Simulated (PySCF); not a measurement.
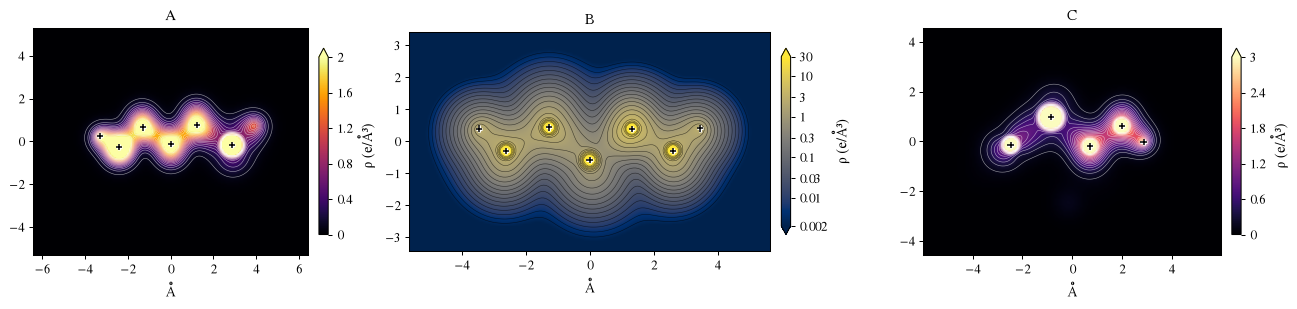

The total electron density of 3 systems, each on a plane through atoms (crosses mark nuclei in the plane).

Method: PySCF, PBE0/pcSseg-1, SCF density, gas phase, non-relativistic.

System 1: C3H12BN, the plane of atoms C2, C1 and H7. Geometry: GFN2-xTB.

```xyz
17

C     2.6243    0.0815    0.1774
C     1.2497   -0.5843    0.1891
B     0.0322    0.4933    0.0625
N    -1.3382   -0.4258    0.0979
C    -2.5873    0.3205   -0.0006
H     2.7068    0.7821    1.0054
H     3.4294   -0.6495    0.2632
H     2.7626    0.6384   -0.7466
H     1.1677   -1.1675    1.1149
H     1.2219   -1.3121   -0.6316
H     0.0110    1.0616   -0.9858
H    -0.0495    1.2261    0.9998
H    -1.2505   -1.0848   -0.6704
H    -1.2979   -0.9482    0.9683
H    -2.5878    0.8846   -0.9306
H    -3.4622   -0.3329    0.0274
H    -2.6392    1.0291    0.8230
```

System 2: C4H12N2Si2 (SMILES N#C[SiH2][SiH2]CCCN), the plane of atoms C7, N8 and H19. Geometry: GFN2-xTB.

```csv
atom,x (Å),y (Å),z (Å)
N,-1.8260,2.9885,0.1603
C,-2.2686,1.9312,0.1343
Si,-2.9413,0.1884,0.0732
Si,-1.5926,-1.1250,-1.2830
C,0.1447,-1.2980,-0.5221
C,0.8695,0.0376,-0.3983
C,2.2453,-0.1116,0.2487
N,2.9550,1.1552,0.1952
H,-4.3230,0.3800,-0.3810
H,-2.9857,-0.1803,1.4958
H,-2.1698,-2.4725,-1.4098
H,-1.4617,-0.5761,-2.6389
H,0.0741,-1.7593,0.4666
H,0.7490,-1.9734,-1.1313
H,0.2749,0.7350,0.1994
H,1.0046,0.4853,-1.3842
H,2.1209,-0.5018,1.2757
H,2.8363,-0.8414,-0.3142
H,3.8612,1.0765,0.6433
H,2.4279,1.8724,0.6829
```

System 3: C6H16BNSi, the plane of atoms C5, C7 and H21. Geometry: GFN2-xTB.

| atom | x (Å) | y (Å) | z (Å) |
| --- | --- | --- | --- |
| C | 2.4251 | 1.1708 | 1.1102 |
| B | 1.8177 | 0.0878 | 0.1387 |
| C | 2.3699 | -1.3824 | 0.1964 |
| Si | 0.3558 | 0.5303 | -1.0961 |
| C | -1.3472 | 0.0535 | -0.2595 |
| C | -1.5205 | 0.8573 | 1.0268 |
| C | -2.5012 | 0.3438 | -1.2149 |
| C | -1.2389 | -1.4057 | -0.0134 |
| N | -0.8942 | -2.0298 | 1.0261 |
| H | 3.2808 | 1.6215 | 0.6021 |
| H | 1.7537 | 1.9930 | 1.3515 |
| H | 2.8122 | 0.7606 | 2.0419 |
| H | 1.5931 | -2.0237 | 0.6232 |
| H | 3.2636 | -1.5148 | 0.8038 |
| H | 2.5657 | -1.7988 | -0.7910 |
| H | 0.1575 | 1.9518 | -1.4501 |
| H | 0.3342 | -0.1726 | -2.3944 |
| H | -1.5841 | 1.9194 | 0.7991 |
| H | -0.6824 | 0.7119 | 1.7074 |
| H | -2.4373 | 0.5653 | 1.5422 |
| H | -3.4550 | 0.0971 | -0.7465 |
| H | -2.4076 | -0.2409 | -2.1273 |
| H | -2.5185 | 1.3972 | -1.4862 |
| H | -1.4341 | -2.0293 | -0.8841 |
| H | -0.7195 | -1.4392 | 1.8391 |

> Match each panel to its system.

Panel A is system 2, C4H12N2Si2: the plane holds Si, C, N and H. C–C (1.52 Å): ρ is about 1.6 e/Å³ halfway. Panel B is system 1, C3H12BN: the plane holds C, B, N and H. C–N (1.46 Å): ρ at the midpoint is about 1.9 e/Å³. Panel C is system 3, C6H16BNSi: the plane holds B, Si, C and H.

Run times: 3 timed runs behind this (PBE0/pcSseg-1 NMR shielding; inputs of 17 to 25 atoms) needed 33 s to 2.1 min of wall time each, on one thread of Arm Neoverse N1. The hosts were shared, so the times are rough.
